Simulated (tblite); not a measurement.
Frequency calculation of HIBr (charge +1)

HIBr, charge +1, computed with GFN2-xTB harmonic vibrations, gas phase (tblite 0.8.0).

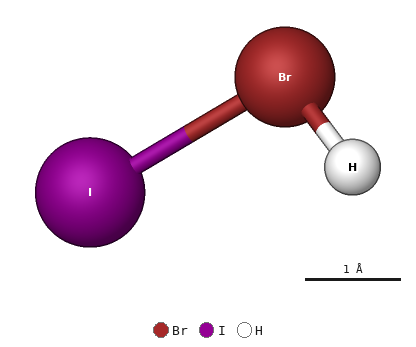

The structure as given in the input (ball-and-stick view, seen at a tilt). Bond lengths as drawn: Br–H 1.43 Å and Br–I 2.49 Å.

## Input
```
{"job": {"kind": "ir", "xc": "GFN2-xTB", "basis": "xTB"}, "charge": 1, "multiplicity": 1}
Br     1.324438     0.001470     0.001148
I     -1.166316    -0.045726    -0.061023
H      1.713756    -1.368690    -0.172818
```

The first line tells a small driver script what to run in tblite; the rest is the geometry in Å.

Hardware: 1 CPU thread, shared host.

Launched with:
```bash
OMP_NUM_THREADS=1 python <driver script> task.json out
```

## What the program printed
```
mode    cm-1     km/mol
  1     219.3     36.68
  2     541.5     37.48
  3    2048.3    271.63
ZPE 16.802  H(298)-E 28.626  G(298)-E -56.282 kJ/mol  S 284.78 J/(mol K)
```

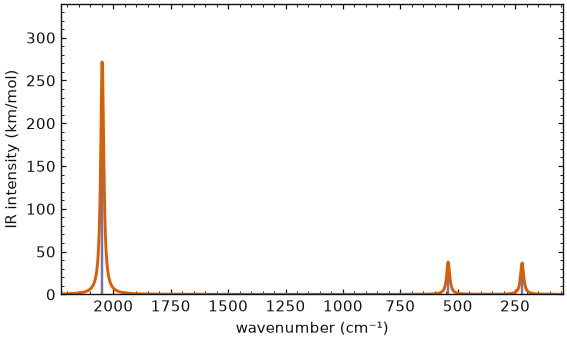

Harmonic infrared spectrum, unscaled: sticks (degenerate modes added up, dark ones marked on the axis) with a Lorentzian envelope of 16 cm⁻¹ full width, scaled to the tallest stick. 3 modes from 219 to 2048 cm⁻¹, none imaginary. The strongest line is at 2048 cm⁻¹ (272 km/mol). All modes, in cm⁻¹ (km/mol): 219 (37), 542 (37), 2048 (272).

## Results in brief

| quantity | value |
| --- | --- |
| outcome | converged |
| total energy | −214.0978 eV |
| zero-point energy | 4.0160 kcal/mol |
| peak memory | 0.41 GiB |

Cost: the GFN2-xTB harmonic vibrations run behind this (3 atoms in its input) took 0.11 s (wall time) on one thread of Arm Neoverse N1. The machine was shared with other jobs, which can slow a run.
